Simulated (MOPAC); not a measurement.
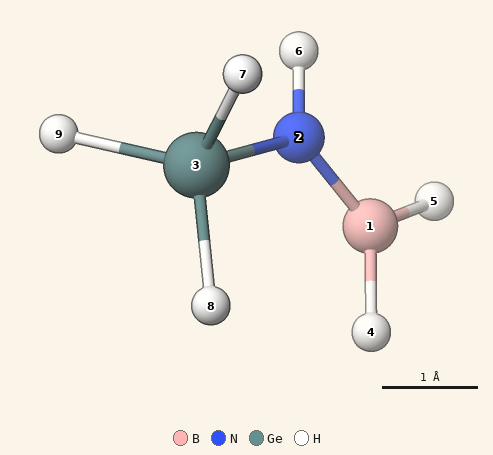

Figure 1. The starting structure (ball-and-stick view, seen at a tilt; atoms are numbered from 1 in the order of the input). Sticks mark near contacts. Bond lengths as drawn: B–H 1.20 Å, B–N 1.33 Å, Ge–H 1.54 to 1.55 Å, Ge–N 1.86 Å and H–N 0.98 Å.

**GeBNH6 (charge +1): geometry relaxation (part 1 of 2)**

The run: geometry relaxation of GeBNH6, charge +1, multiplicity 2. Method and program: AM1, unrestricted (MOPAC 23.2.5).

The geometry was optimised with AM1.

### What the program printed
```
MOPAC v23.2.5
AM1 CALCULATION RESULTS

 *  AM1        - The AM1 Hamiltonian to be used
 *  DOUBLET    - SPIN STATE DEFINED AS A DOUBLET
 *  UHF        - UNRESTRICTED HARTREE-FOCK CALCULATION
 *
 *
 *
 *                 CHARGE ON SYSTEM = +1
 *
 *
 *
 *  THREADS=1  - MULTI-THREADING NOT USED
 *  CYCLES=    - DO A MAXIMUM OF 300 STEPS
 *  GNORM      - EXIT WHEN GRADIENT NORM DROPS BELOW 0.050
 *  AUX        - OUTPUT AUXILIARY INFORMATION
 *  DISP       - PRINT DISPERSION AND HYDROGEN BOND ENERGIES
DOUBLET DISP UHF GNORM=0.05 CHARGE=1 CYCLES=300 AM1 AUX(PRECISION=6) THREADS=1
 BGeH6N

   ATOM   CHEMICAL          X               Y               Z
  NUMBER   SYMBOL      (ANGSTROMS)     (ANGSTROMS)     (ANGSTROMS)

     1       B         -0.83710300  *   0.62419000  *  -1.11766000  *
     2       N         -0.02678300  *   0.70505700  *  -0.06623200  *
     3      Ge          0.65211400  *  -0.76169600  *   0.84561200  *
     4       H         -1.17391100  *  -0.44965700  *  -1.53387800  *
     5       H         -1.23770200  *   1.61850100  *  -1.65823600  *
     6       H          0.24237600  *   1.58789700  *   0.26584000  *
     7       H          2.19285900  *  -0.67432800  *   0.76273800  *
     8       H          0.11484800  *  -2.03844000  *   0.16407700  *
     9       H          0.17023100  *  -0.64914400  *   2.30969700  *

          CARTESIAN COORDINATES

    NO.       ATOM           X           Y           Z

     1         B         -0.8371      0.6242     -1.1177
     2         N         -0.0268      0.7051     -0.0662
     3        Ge          0.6521     -0.7617      0.8456
     4         H         -1.1739     -0.4497     -1.5339
     5         H         -1.2377      1.6185     -1.6582
     6         H          0.2424      1.5879      0.2658
     7         H          2.1929     -0.6743      0.7627
     8         H          0.1148     -2.0384      0.1641
     9         H          0.1702     -0.6491      2.3097

           Empirical Formula: H6 N B Ge  =     9 atoms

      MOLECULAR POINT GROUP   :   Cs

 DOUBLET STATE CALCULATION

          UHF CALCULATION, NO. OF ALPHA ELECTRONS =    9
                           NO. OF BETA  ELECTRONS =    8

          Geometry optimization using EF

          DIAGONAL MATRIX USED AS START HESSIAN
```

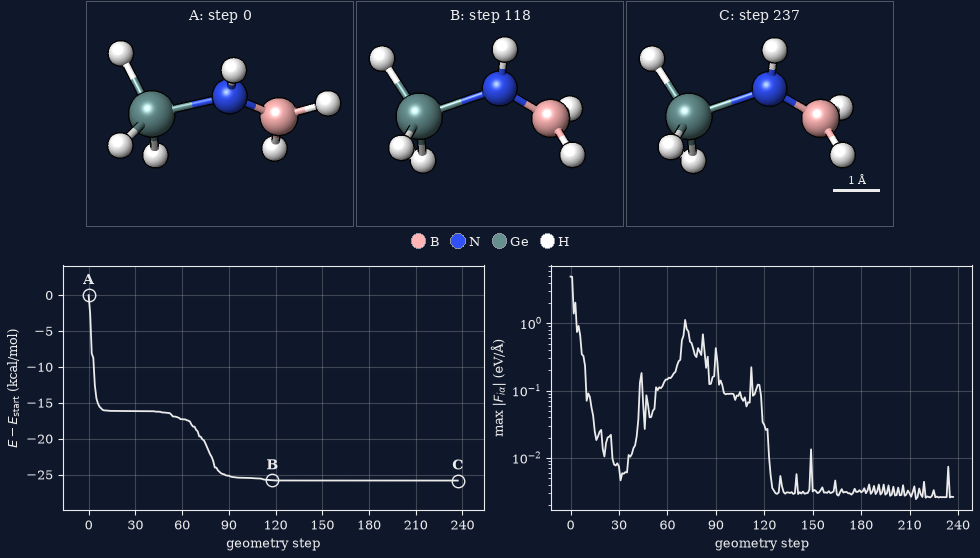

Figure 2. Frames of the relaxation (ball-and-stick view, seen at a tilt) above the curves, on which the letters mark them (steps are counted from 0).

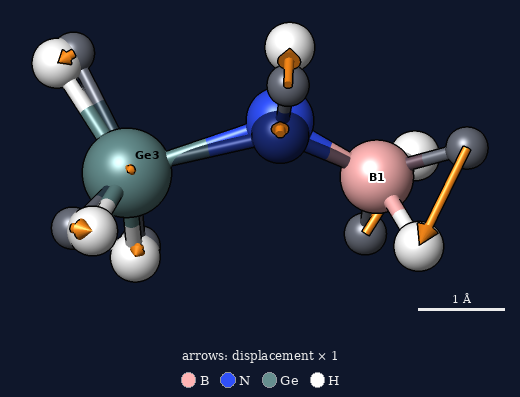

Figure 3. Start (faint) and end (solid) with the displacements as orange arrows, at true length (ball-and-stick view, seen at a tilt). The two geometries are laid on each other by the best rigid fit. Over 237 geometry steps the energy falls by 25.8 kcal/mol. Largest force component: 4.9 eV/Å at the start, 0.0026 eV/Å at the end. The atom that moves furthest after the best rigid fit is H5 (1.33 Å). Largest moves by element: H 1.33 Å, N 0.25 Å, Ge 0.10 Å, B 0.05 Å. Among the contacts that change: N2–Ge3 1.856 → 1.915 Å, B1–N2 1.330 → 1.371 Å, N2–H6 0.981 → 0.996 Å, Ge3–H7 1.545 → 1.554 Å. Among the angles that change: H4–B1–H5 119.4° → 123.0°, N2–Ge3–H8 108.0° → 105.2°, N2–Ge3–H7 107.1° → 104.3°. (Atoms are counted from 1 in the order of the input.)

```
 CYCLE:     1 TIME:   0.004 TIME LEFT:  2.00D  GRAD.:   186.335 HEAT:  223.6785
 CYCLE:     2 TIME:   0.004 TIME LEFT:  2.00D  GRAD.:   195.722 HEAT:  221.0971
 CYCLE:     3 TIME:   0.004 TIME LEFT:  2.00D  GRAD.:    62.020 HEAT:  215.5651
 CYCLE:     4 TIME:   0.000 TIME LEFT:  2.00D  GRAD.:    94.019 HEAT:  214.9520
 CYCLE:     5 TIME:   0.004 TIME LEFT:  2.00D  GRAD.:    31.833 HEAT:  211.1077
 CYCLE:     6 TIME:   0.000 TIME LEFT:  2.00D  GRAD.:    32.382 HEAT:  209.2967
 CYCLE:     7 TIME:   0.004 TIME LEFT:  2.00D  GRAD.:    25.219 HEAT:  208.5802
 CYCLE:     8 TIME:   0.000 TIME LEFT:  2.00D  GRAD.:    14.953 HEAT:  208.1437
 CYCLE:     9 TIME:   0.004 TIME LEFT:  2.00D  GRAD.:    18.001 HEAT:  207.9158
 CYCLE:    10 TIME:   0.004 TIME LEFT:  2.00D  GRAD.:    11.483 HEAT:  207.7017
[... 218 lines of further cycles ...]
 CYCLE:   229 TIME:   0.004 TIME LEFT:  2.00D  GRAD.:     0.169 HEAT:  197.8575
 CYCLE:   230 TIME:   0.000 TIME LEFT:  2.00D  GRAD.:     0.165 HEAT:  197.8575
 CYCLE:   231 TIME:   0.004 TIME LEFT:  2.00D  GRAD.:     0.165 HEAT:  197.8575
 CYCLE:   232 TIME:   0.000 TIME LEFT:  2.00D  GRAD.:     0.165 HEAT:  197.8575
 CYCLE:   233 TIME:   0.004 TIME LEFT:  2.00D  GRAD.:     0.165 HEAT:  197.8575
 CYCLE:   234 TIME:   0.000 TIME LEFT:  2.00D  GRAD.:     0.171 HEAT:  197.8575
 CYCLE:   235 TIME:   0.004 TIME LEFT:  2.00D  GRAD.:     0.266 HEAT:  197.8578
 CYCLE:   236 TIME:   0.000 TIME LEFT:  2.00D  GRAD.:     0.169 HEAT:  197.8575
 CYCLE:   237 TIME:   0.000 TIME LEFT:  2.00D  GRAD.:     0.171 HEAT:  197.8575
 CYCLE:   238 TIME:   0.004 TIME LEFT:  2.00D  GRAD.:     0.165 HEAT:  197.8575

 HEAT OF FORMATION IS ESSENTIALLY STATIONARY

 -------------------------------------------------------------------------------
 DOUBLET DISP UHF GNORM=0.05 CHARGE=1 CYCLES=300 AM1 AUX(PRECISION=6) THREADS=1
 BGeH6N

     GEOMETRY OPTIMISED USING EIGENVECTOR FOLLOWING (EF).
     SCF FIELD WAS ACHIEVED

                              AM1 CALCULATION

          FINAL HEAT OF FORMATION =        197.85755 KCAL/MOL =     827.83597 KJ/MOL

          TOTAL ENERGY            =      -9981.85072 KCAL/MOL = ELECTRONIC ENERGY + CORE-CORE REPULSION
          ENERGY OF ATOMS         =      10179.70827 KCAL/MOL
                              SUM =        197.85755 KCAL/MOL
          DISPERSION ENERGY       =          0.00000 KCAL/MOL
                              SUM =        197.85755 KCAL/MOL = FINAL HEAT OF FORMATION

          TOTAL ENERGY            =       -432.85402 EV
          ELECTRONIC ENERGY       =      -1239.27312 EV
          CORE-CORE REPULSION     =        806.41910 EV
          COSMO AREA              =        112.95 SQUARE ANGSTROMS
          COSMO VOLUME            =        100.53 CUBIC ANGSTROMS

          GRADIENT NORM           =          0.16467          =       0.05489 PER ATOM
          IONIZATION POTENTIAL    =         16.115463 EV
          ALPHA SOMO LUMO (EV)    =        -16.115 -5.803
          BETA  SOMO LUMO (EV)    =        -16.436 -7.069
          NO. OF ALPHA ELECTRONS  =          9
          NO. OF BETA  ELECTRONS  =          8
          MOLECULAR WEIGHT        =        103.4541         POINT GROUP:  C1

          MOLECULAR DIMENSIONS (Angstroms)

            Atom       Atom       Distance
            H     9    H     5     4.83574
            H     7    H     4     3.95030
            H     8    H     6     3.49778

          SCF CALCULATIONS        =        266

          WALL-CLOCK TIME         =      0.559 SECONDS
          COMPUTATION TIME        =      0.537 SECONDS

   ATOM   CHEMICAL          X               Y               Z
  NUMBER   SYMBOL      (ANGSTROMS)     (ANGSTROMS)     (ANGSTROMS)

     1       B         -0.81833164  *   0.64968485  *  -1.19263825  *
     2       N         -0.22165518  *   0.68090932  *   0.04110281  *
     3      Ge          0.72268414  *  -0.77825952  *   0.84391217  *
     4       H         -1.96666198  *   0.28843236  *  -1.26883208  *
     5       H         -0.16043239  *   0.95733133  *  -2.15602124  *
     6       H         -0.28071954  *   1.52816569  *   0.56091819  *
     7       H          2.21990772  *  -0.46901516  *   0.56338685  *
     8       H          0.20390519  *  -2.04723561  *   0.11937083  *
     9       H          0.35878765  *  -0.71575829  *   2.35126263  *

                             CARTESIAN COORDINATES

   1    B       -0.818331645     0.649684853    -1.192638253
   2    N       -0.221655177     0.680909319     0.041102808
   3   Ge        0.722684136    -0.778259519     0.843912170
   4    H       -1.966661979     0.288432361    -1.268832082
   5    H       -0.160432391     0.957331333    -2.156021236
   6    H       -0.280719541     1.528165687     0.560918192
   7    H        2.219907721    -0.469015156     0.563386855
   8    H        0.203905191    -2.047235613     0.119370833
   9    H        0.358787646    -0.715758288     2.351262631

           Empirical Formula: H6 N B Ge  =     9 atoms

      MOLECULAR POINT GROUP   :   C1

          ALPHA EIGENVALUES
 -41.23937 -27.19416 -22.78382 -21.03196 -20.90490 -19.13216 -16.85149 -16.59874
 -16.11546  -5.80315  -4.35720  -4.12929  -4.09314  -3.15845  -2.76690  -1.37444
  -0.05831   0.29073

           BETA EIGENVALUES
 -39.50622 -26.71577 -22.27275 -20.63626 -18.85046 -18.37969 -16.55776 -16.43586
  -7.06886  -5.53057  -4.25258  -4.08317  -3.95985  -2.80613  -2.70044  -0.99228
   0.26644   0.62690

              NET ATOMIC CHARGES AND DIPOLE CONTRIBUTIONS

  ATOM NO.   TYPE          CHARGE      No. of ELECS.   s-Pop       p-Pop
    1          B           0.245617        2.7544     1.26127     1.49311
    2          N          -0.313601        5.3136     1.57886     3.73474
    3         Ge           0.651590        3.3484     0.95095     2.39746
    4          H           0.100877        0.8991     0.89912
    5          H           0.100231        0.8998     0.89977
    6          H           0.275742        0.7243     0.72426
    7          H          -0.013502        1.0135     1.01350
    8          H          -0.028033        1.0280     1.02803
    9          H          -0.018922        1.0189     1.01892
 DIPOLE           X         Y         Z       TOTAL
 POINT-CHG.    -1.874     2.176    -2.284     3.670
 HYBRID        -0.381     1.064     0.075     1.132
 SUM           -2.255     3.240    -2.209     4.524

          ATOMIC ORBITAL ELECTRON POPULATIONS

     Atom    s        px        py        pz
    1  B   1.26127   0.68706   0.15531   0.65074
    2  N   1.57886   1.23572   1.25901   1.24001
    3 Ge   0.95095   0.84115   0.67338   0.88293
    4  H   0.89912
    5  H   0.89977
    6  H   0.72426
    7  H   1.01350
    8  H   1.02803
    9  H   1.01892

                    (SZ)    =    0.500000
                    (S**2)  =    0.763184

          ATOMIC ORBITAL SPIN POPULATIONS

    Atom   Total    s     px     py     pz
         Atomic
    1  B -0.0985 -0.029 -0.028 -0.006 -0.036
    2  N  0.8640  0.040  0.559  0.107  0.159
    3 Ge -0.0846 -0.010 -0.030 -0.028 -0.017
    4  H  0.1415  0.141
    5  H  0.1423  0.142
    6  H -0.0306 -0.031
    7  H  0.0401  0.040
    8  H  0.0080  0.008
    9  H  0.0179  0.018

 *                    *
 * JOB ENDED NORMALLY *
 *                    *

 TOTAL JOB TIME:             0.56 SECONDS

 == MOPAC DONE ==
```

### Trajectory as extended XYZ (Å, eV, eV/Å), 24 of the 238 frames kept, from step=0 to step=237
```
9
Properties=species:S:1:pos:R:3:forces:R:3 step=0 energy=9.69962
B    -0.8371    0.6242   -1.1177    3.7966  -0.2070   4.9385
N    -0.0268    0.7051   -0.0662   -2.5310   0.5890  -3.3014
Ge    0.6521   -0.7617    0.8456    0.5090  -0.9539   0.6796
H    -1.1739   -0.4497   -1.5339   -0.9737  -0.7530  -1.2495
H    -1.2377    1.6185   -1.6582   -1.0400   0.8166  -1.3691
H     0.2424    1.5879    0.2658    0.3145   0.4135   0.4018
H     2.1929   -0.6743    0.7627    0.0597   0.0424  -0.0420
H     0.1148   -2.0384    0.1641   -0.0794   0.0083  -0.1038
H     0.1702   -0.6491    2.3097   -0.0558   0.0442   0.0459
9
Properties=species:S:1:pos:R:3:forces:R:3 step=10 energy=9.00381
B    -0.7897    0.6484   -1.0695    0.0706  -0.0214   0.0132
N    -0.0436    0.7302   -0.0466    0.0151  -0.0105  -0.0435
Ge    0.6744   -0.7883    0.8791   -0.0609   0.0475   0.0418
H    -1.3186   -0.2373   -1.7738   -0.0426   0.0163  -0.0098
H    -1.3566    1.3825   -1.9201   -0.0244   0.0131   0.0009
H     0.2440    1.6033    0.3304   -0.0400   0.0159   0.0111
H     2.1991   -0.6701    0.6717    0.0664  -0.0024   0.0467
H     0.0712   -2.0000    0.1420   -0.0311  -0.0419  -0.0020
H     0.1881   -0.6307    2.3454    0.0469  -0.0165  -0.0584
9
Properties=species:S:1:pos:R:3:forces:R:3 step=21 energy=8.99996
B    -0.7911    0.6438   -1.0762    0.0025   0.0090   0.0105
N    -0.0407    0.7241   -0.0563   -0.0030  -0.0017  -0.0046
Ge    0.6783   -0.7875    0.8794    0.0019  -0.0083   0.0007
H    -1.3453   -0.2125   -1.7930   -0.0046  -0.0005  -0.0033
H    -1.3681    1.4055   -1.9013    0.0030   0.0036  -0.0028
H     0.2248    1.6015    0.3284   -0.0012  -0.0027  -0.0021
H     2.2141   -0.6786    0.7196   -0.0042   0.0045  -0.0003
H     0.0658   -2.0068    0.1553    0.0058  -0.0091   0.0037
H     0.1965   -0.6308    2.3417   -0.0002   0.0052  -0.0017
9
Properties=species:S:1:pos:R:3:forces:R:3 step=31 energy=8.99968
B    -0.7936    0.6467   -1.0795   -0.0045  -0.0004   0.0000
N    -0.0431    0.7179   -0.0592   -0.0040   0.0011   0.0005
Ge    0.6794   -0.7893    0.8813    0.0046   0.0042  -0.0013
H    -1.3563   -0.1976   -1.8029   -0.0021  -0.0003   0.0003
H    -1.3621    1.4210   -1.9001    0.0046  -0.0008  -0.0012
H     0.2224    1.5943    0.3281    0.0018  -0.0004   0.0004
H     2.2138   -0.6694    0.7199    0.0022  -0.0007   0.0009
H     0.0782   -2.0209    0.1684   -0.0011   0.0001   0.0006
H     0.1990   -0.6196    2.3425   -0.0015  -0.0028  -0.0003
9
Properties=species:S:1:pos:R:3:forces:R:3 step=41 energy=8.99899
B    -0.7980    0.6481   -1.0799   -0.0210  -0.0036  -0.0147
N    -0.0491    0.7156   -0.0576    0.0164   0.0047  -0.0010
Ge    0.6816   -0.7891    0.8812    0.0106  -0.0063  -0.0094
H    -1.4110   -0.1898   -1.7692    0.0002   0.0103   0.0132
H    -1.3047    1.4240   -1.9395    0.0175  -0.0155   0.0116
H     0.2214    1.5916    0.3275   -0.0142   0.0000   0.0066
H     2.2157   -0.6524    0.7265   -0.0023  -0.0033   0.0011
H     0.0954   -2.0256    0.1642   -0.0006   0.0031  -0.0045
H     0.1971   -0.6383    2.3430   -0.0067   0.0105  -0.0029
9
Properties=species:S:1:pos:R:3:forces:R:3 step=52 energy=8.98730
B    -0.8113    0.6473   -1.0773    0.0188   0.0135   0.0172
N    -0.0589    0.7147   -0.0530    0.0073   0.0101   0.0311
Ge    0.6903   -0.7890    0.8744   -0.0069   0.0067  -0.0289
H    -1.5697   -0.1623   -1.6340   -0.0536  -0.0227   0.0170
H    -1.1154    1.3930   -2.0439    0.0427   0.0059  -0.0378
H     0.1844    1.5905    0.3516   -0.0336  -0.0139   0.0058
H     2.2235   -0.6192    0.7516    0.0074  -0.0067   0.0023
H     0.1318   -2.0246    0.1337    0.0118  -0.0001  -0.0066
H     0.1655   -0.6620    2.3250    0.0060   0.0072  -0.0001
```
